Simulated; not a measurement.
# Quasi-random alloys: (S,Se) by DFT and G0W0, part 2 of 3

How does the composition move the gap in (S,Se), and do the levels of theory agree on it?

LDA, HSE06 and G0W0, plane waves, PAW. Known limits of the many-body steps: not at the basis limit; no spin-orbit coupling; coarse k mesh.

So far. Step 3 (CdS, x = 0 (Se on 0 of 8 S sites): G0W0): The gap on the mesh goes from 1.01 eV to 1.87 eV, a correction of +0.85 eV. Between the two edge states, bare exchange in place of the xc potential would open the gap by 7.15 eV, and correlation takes back 6.30 eV. Step 4 (CdS, x = 0 (Se on 0 of 8 S sites): HSE06): The gap stands +1.33 eV against LDA.

## Step 5: Cd4SeS3, x = 0.25 (Se on 2 of 8 S sites): LDA

This step: DFT, LDA, plane waves, PAW; PAW set soft_1.

Contents of input.yaml:

```yaml
crystal:
  lattice:
    - [-2.0582993964, -3.5650791317, 6.7127968197]
    - [-2.0566776837, -3.562270243, -6.7107988658]
    - [4.119441383, -7.1299268412, 0.0009989769]
  atoms:
    - { symbol: Cd, position: [0.8187043001, 0.8302893315, 0.8390993905] }
    - { symbol: Cd, position: [0.3375881731, 0.3367475437, 0.8373337144] }
    - { symbol: Cd, position: [0.8318168368, 0.833061996, 0.3323419624] }
    - { symbol: Cd, position: [0.3443328936, 0.3342949639, 0.3242872801] }
    - { symbol: Cd, position: [0.9186201738, 0.408582244, 0.1757127199] }
    - { symbol: Cd, position: [0.4141587992, 0.9154039584, 0.1676580376] }
    - { symbol: Cd, position: [0.9078036907, 0.419388722, 0.6609006095] }
    - { symbol: Cd, position: [0.4249218875, 0.9240812581, 0.6626662856] }
    - { symbol: Se, position: [0.0192676547, 0.6455467511, 0.8369289516] }
    - { symbol: S, position: [0.5184262, 0.1440190632, 0.8358884278] }
    - { symbol: S, position: [0.0201811425, 0.6485734595, 0.3299770799] }
    - { symbol: S, position: [0.5262007453, 0.1439848374, 0.3311073012] }
    - { symbol: S, position: [0.1073080465, 0.2250921386, 0.1688926988] }
    - { symbol: S, position: [0.6001582223, 0.7285505394, 0.1700229201] }
    - { symbol: Se, position: [0.1061966064, 0.2324757027, 0.6630710484] }
    - { symbol: S, position: [0.6043146278, 0.7299074909, 0.6641115722] }
kpoints:
  mp_grid: { grid: [4, 4, 4] }
  band_path:
    path:
      - [[0.0, 0.0, 0.0], [0.5, 0.0, 0.0]]
      - [[0.0, 0.5, 0.0], [0.0, 0.0, 0.0], [0.0, 0.0, 0.5]]
      - [[0.5, 0.5, 0.5], [0.0, 0.0, 0.0]]
    npoints: 10
hamiltonian:
  xc: lda
  pseudopotentials: { kind: paw, paw: { folder: soft_1 }, xc_functional: pbe }
scf:
  occupations: { method: fermi_dirac, width: 0.02 }
  n_extra_bands: 9
output:
  eigenvalues: true
  write_density: true
  write_potential: true
  elf: true
  volumetric_format: npy
```

On the command line:

```sh
> dft run input.yaml --threads 4 --pin off --max-ram 17510MiB --backend cpu --events-out ev --progress --plain --runs-dir out
```

Numbers of over 12 decimals in the logs are rounded to 6 here.

What it wrote:

```text
[...]
Crystal: 16 atoms, lattice volume = 393.984 Å³
Basis set: ecut = 420 eV, 7709 PW (Γ)
Bands: 123, of which v1, the nominal top of the filled ones, is band 114 counted from 1 (113 counted from 0)
Symmetry: 2 space group operations
[...]
k-points: 24 of 64 (time reversal used)
[...]
--- Band table (eV; the first three rows and the last of 24) ---
  k-point 0: bands = [... 110 lower, 6.5162, 7.2574, 7.3154, 7.3434, 8.1763, 9.7560, 10.3899, 10.3948, ... 5 higher]
  k-point 1: bands = [... 110 lower, 6.3809, 6.5739, 7.1424, 7.2309, 9.0657, 10.3820, 10.6094, 10.8072, ... 5 higher]
  k-point 2: bands = [... 110 lower, 6.6421, 6.7495, 6.8802, 7.0470, 10.0152, 10.0996, 10.9736, 11.0652, ... 5 higher]
  k-point 23: bands = [... 110 lower, 6.1743, 6.1743, 6.4758, 6.4758, 10.7780, 10.7780, 10.9350, 10.9350, ... 5 higher]
[key lines of the parts left out:]
SCF converged after 10 iterations
Free energy (F): -80936.751114 eV
Fermi energy:    7.762246 eV
```

It took 88 s on 4 threads of Arm Neoverse V1, shared host; peak memory 2.4 GiB; 5.8 min of CPU time.

Numbers from this step:

| Quantity | Value |
| --- | --- |
| gap | 0.8330 eV |
| valence top at | Γ |
| conduction bottom at | Γ |
| least direct gap | 0.8330 eV |

In a supercell the zone is folded, so edges from different points of the primitive zone can meet at one k.

The structure is monoclinic, space group Cc (No. 9). The conventional cell has a = 8.230 Å, b = 14.265 Å, c = 7.871 Å, α = 90.00°, β = 121.49°, γ = 90.00°. Nearest to Cd lie 2 S at 2.49 Å and 2 Se at 2.58 to 2.59 Å. Nearest to Cd lie 3 S at 2.50 to 2.51 Å and 1 Se at 2.58 Å. Cd has 4 S at 2.50 to 2.51 Å nearest. Nearest to Cd lie 3 S at 2.50 Å and 1 Se at 2.58 Å. Se has 4 Cd at 2.58 to 2.59 Å nearest. Nearest to S lie 4 Cd at 2.49 to 2.51 Å. It derives from CdS. Farther neighbours and most contacts between anions are not listed.

The structure was relaxed with LDA.

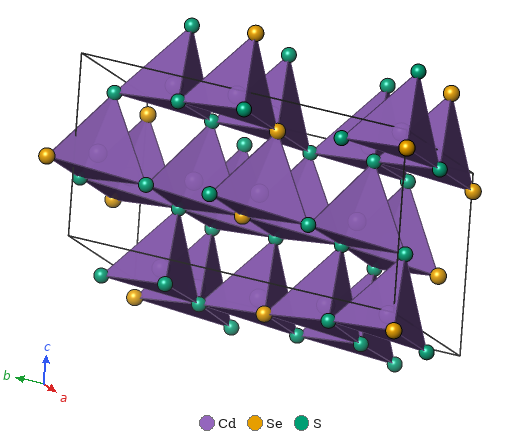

The cell of this member (cadmium purple, selenium orange, sulfur teal). Some periodic images of atoms are drawn too.

## Step 6: Cd4SeS3, x = 0.25 (Se on 2 of 8 S sites): HSE06

This step: DFT, HSE06, plane waves, PAW; PAW set soft_1.

Edit input.yaml of step 5 so:

```diff
@@ -23,14 +23,16 @@
 kpoints:
-  mp_grid: { grid: [4, 4, 4] }
+  mp_grid: { grid: [2, 2, 2] }
   band_path:
     path:
-      - [[0.0, 0.0, 0.0], [0.5, 0.0, 0.0]]
-      - [[0.0, 0.5, 0.0], [0.0, 0.0, 0.0], [0.0, 0.0, 0.5]]
-      - [[0.5, 0.5, 0.5], [0.0, 0.0, 0.0]]
-    npoints: 10
+      - [0.0, 0.0, 0.0]
+      - [0.5, 0.0, 0.0]
+      - [0.0, 0.5, 0.0]
+      - [0.0, 0.0, 0.5]
+      - [0.5, 0.5, 0.5]
+    npoints: 1
 hamiltonian:
-  xc: lda
-  pseudopotentials: { kind: paw, paw: { folder: soft_1 }, xc_functional: pbe }
+  xc: hse06
+  pseudopotentials: { kind: paw, paw: { folder: soft_1 } }
 scf:
-  occupations: { method: fermi_dirac, width: 0.02 }
+  occupations: { method: fixed }
   n_extra_bands: 9
@@ -38,5 +40 @@
   eigenvalues: true
-  write_density: true
-  write_potential: true
-  elf: true
-  volumetric_format: npy
```

What it wrote:

```text
[...]
Crystal: 16 atoms, lattice volume = 393.984 Å³
Basis set: ecut = 420 eV, 7709 PW (Γ)
Bands: 123, of which v1, the nominal top of the filled ones, is band 114 counted from 1 (113 counted from 0)
Symmetry: 2 space group operations
[...]
k-points: 6 of 8
[...]
SCF iter   1: F=—  HF=-82397.872073 eV  |F-HF|=—  |Δ(HF+E_count)|=         —  Δρ=3.98e-2  dr2=7.48e0  ethr=1.00e-1  ⟨swp⟩=6.8  Hψ=1984  notcnv=0
[...]
Fermi energy:    7.021836 eV
[...]
--- Band table (eV; the first three rows and the last of 6) ---
  k-point 0: bands = [... 110 lower, 6.1532, 6.9374, 6.9865, 7.0218, 9.1483, 10.7332, 11.2957, 11.2999, ... 5 higher]
  k-point 1: bands = [... 110 lower, 6.2725, 6.3666, 6.5686, 6.7288, 10.9508, 11.0321, 11.9580, 12.0230, ... 5 higher]
  k-point 2: bands = [... 110 lower, 6.2092, 6.2351, 6.2795, 6.5068, 11.1275, 11.1601, 12.0892, 12.1506, ... 5 higher]
  k-point 5: bands = [... 110 lower, 5.7677, 5.7677, 6.1245, 6.1245, 11.7463, 11.7463, 11.9006, 11.9006, ... 5 higher]
[key lines of the parts left out:]
Free energy (F): -82433.465913 eV
```

It took 3.7 min on 4 threads; peak memory 5.4 GiB.

This step gave:

```
gap                  : 2.126 eV
valence top at       : Γ
conduction bottom at : Γ
least direct gap     : 2.126 eV
```

The gap stands +1.29 eV against LDA.

## Step 7: Cd2SeS, x = 0.5 (Se on 4 of 8 S sites): LDA

This step: DFT, LDA, plane waves, PAW; PAW set soft_1.

Contents of input.yaml:

```yaml
crystal:
  lattice:
    - [-2.0787016245, -3.6018459237, 6.7866625483]
    - [-2.0806233061, -3.6004160606, -6.7864916344]
    - [4.1629153783, -7.2043349301, 0.001354672]
  atoms:
    - { symbol: Cd, position: [0.8272877643, 0.8243766208, 0.8363658474] }
    - { symbol: Cd, position: [0.3489486815, 0.3346617058, 0.8286652384] }
    - { symbol: Cd, position: [0.8172956252, 0.8322346302, 0.3383480366] }
    - { symbol: Cd, position: [0.339352709, 0.3434812226, 0.3296040975] }
    - { symbol: Cd, position: [0.9194956459, 0.4264249452, 0.156695949] }
    - { symbol: Cd, position: [0.4221936401, 0.9167822935, 0.1582798437] }
    - { symbol: Cd, position: [0.9111481846, 0.4166208149, 0.6749370807] }
    - { symbol: Cd, position: [0.4128046998, 0.9071323021, 0.6769720701] }
    - { symbol: S, position: [0.0209637222, 0.6492035436, 0.8310046459] }
    - { symbol: S, position: [0.524516143, 0.14206953, 0.8319944031] }
    - { symbol: Se, position: [0.0176754071, 0.6492887312, 0.3349939866] }
    - { symbol: Se, position: [0.5204043118, 0.1415902625, 0.3360800718] }
    - { symbol: Se, position: [0.1062338701, 0.2318961463, 0.162416419] }
    - { symbol: S, position: [0.6056848396, 0.7308617035, 0.1630034873] }
    - { symbol: Se, position: [0.1039719276, 0.2275672204, 0.6698681085] }
    - { symbol: S, position: [0.6020228286, 0.7258083279, 0.6707707144] }
kpoints:
  mp_grid: { grid: [4, 4, 4] }
  band_path:
    path:
      - [[0.0, 0.0, 0.0], [0.5, 0.0, 0.0]]
      - [[0.0, 0.5, 0.0], [0.0, 0.0, 0.0], [0.0, 0.0, 0.5]]
      - [[0.5, 0.5, 0.5], [0.0, 0.0, 0.0]]
    npoints: 10
hamiltonian:
  xc: lda
  pseudopotentials: { kind: paw, paw: { folder: soft_1 }, xc_functional: pbe }
scf:
  occupations: { method: fermi_dirac, width: 0.02 }
  n_extra_bands: 9
output:
  eigenvalues: true
  write_density: true
  write_potential: true
  elf: true
  volumetric_format: npy
```

What it wrote:

```text
[...]
Crystal: 16 atoms, lattice volume = 406.839 Å³
Basis set: ecut = 420 eV, 7957 PW (Γ)
Bands: 133, of which v1, the nominal top of the filled ones, is band 124 counted from 1 (123 counted from 0)
Symmetry: 1 space group operations
[...]
k-points: 36 of 64 (time reversal used)
[...]
--- Band table (eV; the first three rows and the last of 36) ---
  k-point 0: bands = [... 120 lower, 6.7163, 7.3421, 7.3980, 7.4360, 8.1184, 9.6907, 10.3317, 10.3595, ... 5 higher]
  k-point 1: bands = [... 120 lower, 6.4253, 6.7159, 7.2265, 7.3214, 9.0557, 10.3248, 10.5967, 10.7513, ... 5 higher]
  k-point 2: bands = [... 120 lower, 6.7476, 6.8550, 6.9471, 7.1409, 9.9861, 10.0991, 10.9313, 11.0176, ... 5 higher]
  k-point 35: bands = [... 120 lower, 6.1544, 6.4116, 6.4246, 6.6939, 10.7136, 10.7584, 10.9071, 10.9377, ... 5 higher]
[key lines of the parts left out:]
SCF converged after 10 iterations
Free energy (F): -89963.929192 eV
Fermi energy:    7.778804 eV
```

Wall time 2.2 min (4 threads); peak memory 2.8 GiB; 8.8 min of CPU time.

This step gave:

| Item | Value |
| --- | --- |
| gap | 0.6824 eV |
| valence top at | Γ |
| conduction bottom at | Γ |
| least direct gap | 0.6824 eV |

In a supercell the zone is folded, so edges from different points of the primitive zone can meet at one k.

Electronic bands along the path, in eV, zero at the top of the highest nominally filled band:

```tsv
point	band 121	band 122	band 123	band 124	band 125	band 126	band 127	band 128
Γ	-0.72	-0.09	-0.04	0.00	0.68	2.25	2.90	2.92
X	-0.88	-0.75	-0.61	-0.48	2.73	2.78	3.52	3.73
jump to Y	-0.86	-0.75	-0.63	-0.47	2.68	2.82	3.63	3.67
Γ	-0.72	-0.09	-0.04	0.00	0.68	2.25	2.90	2.92
Z	-0.69	-0.58	-0.49	-0.30	2.55	2.66	3.50	3.58
jump to R	-1.28	-1.02	-1.01	-0.74	3.28	3.32	3.47	3.50
Γ	-0.72	-0.09	-0.04	0.00	0.68	2.25	2.90	2.92
```

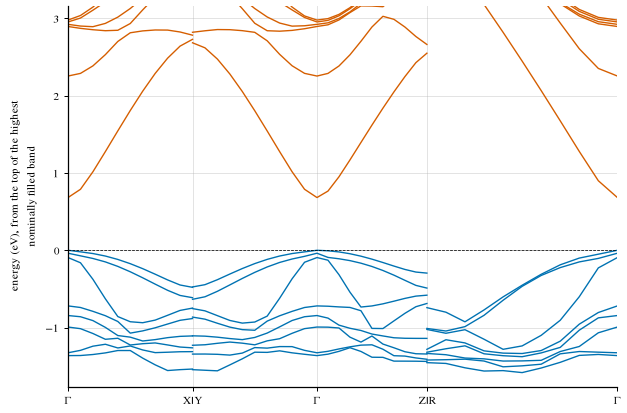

Electronic bands along the path; lines of filled and empty bands in two colours.

The cell holds 16 atoms: 8 Cd, 4 S and 4 Se. Cell: a = 7.959 Å, b = 7.959 Å, c = 8.321 Å, α = 74.9°, β = 74.9°, γ = 117.0°. It derives from CdS.

The structure was relaxed with LDA.

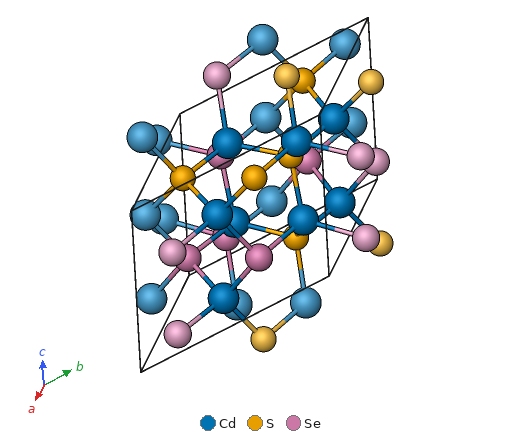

The cell of this member (cadmium blue, sulfur orange, selenium pink). Some periodic images of atoms are drawn too.

## Step 8: Cd2SeS, x = 0.5 (Se on 4 of 8 S sites): HSE06

This step: DFT, HSE06, plane waves, PAW; PAW set soft_1.

Edit input.yaml of step 7 so:

```diff
@@ -23,14 +23,16 @@
 kpoints:
-  mp_grid: { grid: [4, 4, 4] }
+  mp_grid: { grid: [2, 2, 2] }
   band_path:
     path:
-      - [[0.0, 0.0, 0.0], [0.5, 0.0, 0.0]]
-      - [[0.0, 0.5, 0.0], [0.0, 0.0, 0.0], [0.0, 0.0, 0.5]]
-      - [[0.5, 0.5, 0.5], [0.0, 0.0, 0.0]]
-    npoints: 10
+      - [0.0, 0.0, 0.0]
+      - [0.5, 0.0, 0.0]
+      - [0.0, 0.5, 0.0]
+      - [0.0, 0.0, 0.5]
+      - [0.5, 0.5, 0.5]
+    npoints: 1
 hamiltonian:
-  xc: lda
-  pseudopotentials: { kind: paw, paw: { folder: soft_1 }, xc_functional: pbe }
+  xc: hse06
+  pseudopotentials: { kind: paw, paw: { folder: soft_1 } }
 scf:
-  occupations: { method: fermi_dirac, width: 0.02 }
+  occupations: { method: fixed }
   n_extra_bands: 9
@@ -38,5 +40 @@
   eigenvalues: true
-  write_density: true
-  write_potential: true
-  elf: true
-  volumetric_format: npy
```

What it wrote:

```text
[...]
Crystal: 16 atoms, lattice volume = 406.839 Å³
Basis set: ecut = 420 eV, 7957 PW (Γ)
Bands: 133, of which v1, the nominal top of the filled ones, is band 124 counted from 1 (123 counted from 0)
Symmetry: 1 space group operations
[...]
k-points: 8
[...]
SCF iter   1: F=—  HF=-91532.718980 eV  |F-HF|=—  |Δ(HF+E_count)|=         —  Δρ=4.61e-2  dr2=9.98e0  ethr=1.00e-1  ⟨swp⟩=7.2  Hψ=2843  notcnv=0
[...]
Fermi energy:    7.142197 eV
[...]
--- Band table (eV; the first three rows and the last of 8) ---
  k-point 0: bands = [... 120 lower, 6.3927, 7.0514, 7.0965, 7.1422, 9.0972, 10.6563, 11.2296, 11.2516, ... 5 higher]
  k-point 1: bands = [... 120 lower, 6.4136, 6.5076, 6.6630, 6.8475, 10.9190, 11.0255, 11.8999, 11.9598, ... 5 higher]
  k-point 2: bands = [... 120 lower, 6.2281, 6.3335, 6.5016, 6.6598, 11.0588, 11.1878, 12.0437, 12.0898, ... 5 higher]
  k-point 7: bands = [... 120 lower, 5.8299, 6.0624, 6.0765, 6.3892, 11.6695, 11.7149, 11.8678, 11.9031, ... 5 higher]
[key lines of the parts left out:]
Free energy (F): -91569.339064 eV
```

Run time: 5 min. Hardware: 4 threads; peak memory 6.6 GiB.

This step gave:

```
gap                  : 1.955 eV
valence top at       : Γ
conduction bottom at : Γ
least direct gap     : 1.955 eV
```

The gap stands +1.27 eV against LDA.

## Step 9: Cd4Se3S, x = 0.75 (Se on 6 of 8 S sites): LDA

This step: DFT, LDA, plane waves, PAW; PAW set soft_1.

Contents of input.yaml:

```yaml
crystal:
  lattice:
    - [-2.1018699504, -3.6405455451, 6.8637177542]
    - [-2.1006113359, -3.6383655608, -6.8621671382]
    - [4.2057091857, -7.2807747343, 0.000775308]
  atoms:
    - { symbol: Cd, position: [0.828569049, 0.8296627747, 0.8291947964] }
    - { symbol: Cd, position: [0.3475229118, 0.3375881276, 0.8273120604] }
    - { symbol: Cd, position: [0.8221412336, 0.8326987158, 0.3423692483] }
    - { symbol: Cd, position: [0.334646922, 0.334184357, 0.3340388584] }
    - { symbol: Cd, position: [0.9186857805, 0.4182232155, 0.1659611416] }
    - { symbol: Cd, position: [0.4145104819, 0.925067964, 0.1576307517] }
    - { symbol: Cd, position: [0.9077638455, 0.4088575712, 0.6708052036] }
    - { symbol: Cd, position: [0.4248349723, 0.9149001881, 0.6726879396] }
    - { symbol: Se, position: [0.0237471441, 0.6470185595, 0.8307777899] }
    - { symbol: S, position: [0.5223201963, 0.1458961958, 0.8303529487] }
    - { symbol: Se, position: [0.0160571914, 0.6472748144, 0.3359672997] }
    - { symbol: Se, position: [0.5215685002, 0.1422496038, 0.3368407016] }
    - { symbol: Se, position: [0.1084092018, 0.2290903054, 0.1631592984] }
    - { symbol: Se, position: [0.6020244911, 0.7332421141, 0.1640327003] }
    - { symbol: Se, position: [0.104524934, 0.2277963494, 0.6692222101] }
    - { symbol: S, position: [0.602673145, 0.7262491445, 0.6696470513] }
kpoints:
  mp_grid: { grid: [4, 4, 4] }
  band_path:
    path:
      - [[0.0, 0.0, 0.0], [0.5, 0.0, 0.0]]
      - [[0.0, 0.5, 0.0], [0.0, 0.0, 0.0], [0.0, 0.0, 0.5]]
      - [[0.5, 0.5, 0.5], [0.0, 0.0, 0.0]]
    npoints: 10
hamiltonian:
  xc: lda
  pseudopotentials: { kind: paw, paw: { folder: soft_1 }, xc_functional: pbe }
scf:
  occupations: { method: fermi_dirac, width: 0.02 }
  n_extra_bands: 9
output:
  eigenvalues: true
  write_density: true
  write_potential: true
  elf: true
  volumetric_format: npy
```

What it wrote:

```text
[...]
Crystal: 16 atoms, lattice volume = 420.083 Å³
Basis set: ecut = 420 eV, 8153 PW (Γ)
Bands: 143, of which v1, the nominal top of the filled ones, is band 134 counted from 1 (133 counted from 0)
Symmetry: 2 space group operations
[...]
k-points: 24 of 64 (time reversal used)
[...]
--- Band table (eV; the first three rows and the last of 24) ---
  k-point 0: bands = [... 130 lower, 6.6686, 7.4100, 7.4728, 7.4934, 8.0516, 9.6273, 10.2969, 10.2981, ... 5 higher]
  k-point 1: bands = [... 130 lower, 6.4623, 6.7411, 7.2915, 7.3774, 9.0392, 10.2845, 10.5499, 10.7004, ... 5 higher]
  k-point 2: bands = [... 130 lower, 6.8298, 6.9332, 6.9832, 7.1819, 9.9636, 10.0703, 10.8886, 10.9500, ... 5 higher]
  k-point 23: bands = [... 130 lower, 6.3494, 6.3494, 6.6222, 6.6222, 10.7034, 10.7034, 10.8798, 10.8798, ... 5 higher]
[key lines of the parts left out:]
SCF converged after 10 iterations
Free energy (F): -98991.134771 eV
Fermi energy:    7.775735 eV
```

Elapsed: 2 min, on 4 threads; peak memory 2.8 GiB.

Numbers from this step:

```
gap                  : 0.5581 eV
valence top at       : Γ
conduction bottom at : Γ
least direct gap     : 0.5581 eV
```

In a supercell the zone is folded, so edges from different points of the primitive zone can meet at one k.

The electronic bands at the labelled points (eV, zero at the top of the highest nominally filled band):

```tsv
point	band 131	band 132	band 133	band 134	band 135	band 136	band 137	band 138
Γ	-0.82	-0.08	-0.02	0.00	0.56	2.13	2.80	2.80
X	-0.81	-0.67	-0.64	-0.54	2.62	2.71	3.47	3.59
jump to Y	-0.78	-0.73	-0.71	-0.50	2.63	2.69	3.48	3.59
Γ	-0.82	-0.08	-0.02	0.00	0.56	2.13	2.80	2.80
Z	-0.66	-0.56	-0.51	-0.31	2.47	2.58	3.40	3.46
jump to R	-1.14	-1.14	-0.87	-0.87	3.21	3.21	3.39	3.39
Γ	-0.82	-0.08	-0.02	0.00	0.56	2.13	2.80	2.80
```

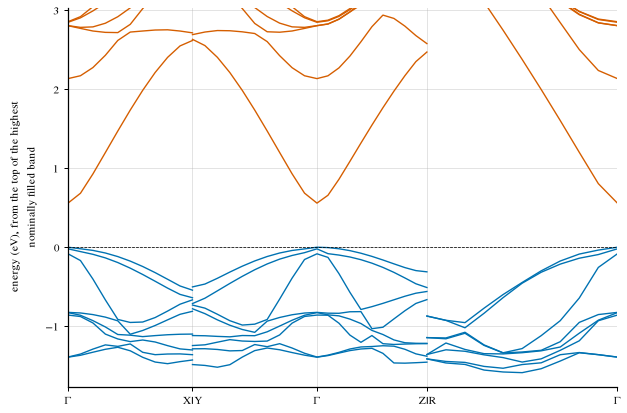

Electronic bands along the path; lines of filled and empty bands in two colours.

The structure is monoclinic, space group Cc (No. 9). The conventional cell has a = 8.405 Å, b = 14.565 Å, c = 8.046 Å, α = 90.00°, β = 121.47°, γ = 90.00°. Nearest to Cd lie 1 S at 2.51 Å and 3 Se at 2.59 to 2.60 Å. Cd has 2 S at 2.52 Å and 2 Se at 2.60 to 2.61 Å nearest. Nearest to Cd lie 1 S at 2.51 Å and 3 Se at 2.60 Å. Cd has 4 Se at 2.58 to 2.60 Å nearest. Nearest to Se lie 4 Cd at 2.58 to 2.60 Å. Nearest to S lie 4 Cd at 2.51 to 2.52 Å. It derives from CdS. Farther neighbours and most contacts between anions are not listed.

The structure was relaxed with LDA.

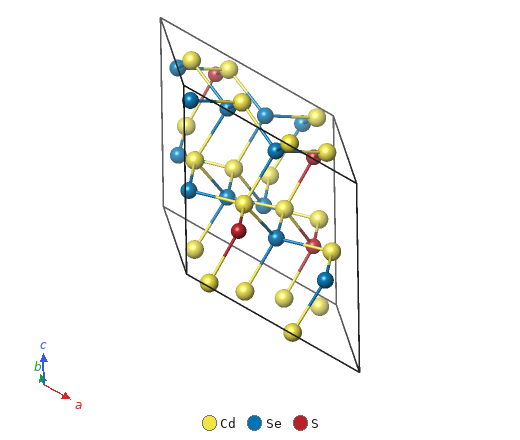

The cell of this member (cadmium yellow, selenium blue, sulfur red). Bonds to atoms that aren't drawn are left out. Some periodic images of atoms are drawn too.

(Part 2 of 3 ends here.)

[Paths, hosts, dates, memory and timing lines, banners, echoed tables and standing remarks are left out of the program output.]

[Logs are printed without paths, hosts, clocks, repeated set-up lines and the standing remarks that a program may print on its own settings, such as how far it seeks lower states.]

[Runs of the session that timed out or met a known fault of the program may be left out.]

[Cells called generated may have been cut or substituted from an entry of the Crystallography Open Database or the Materials Project.]

[Hosts, paths, dates, database ids (printed as entryN), source tags and the programs' standing remarks are cut or masked in the printed files.]
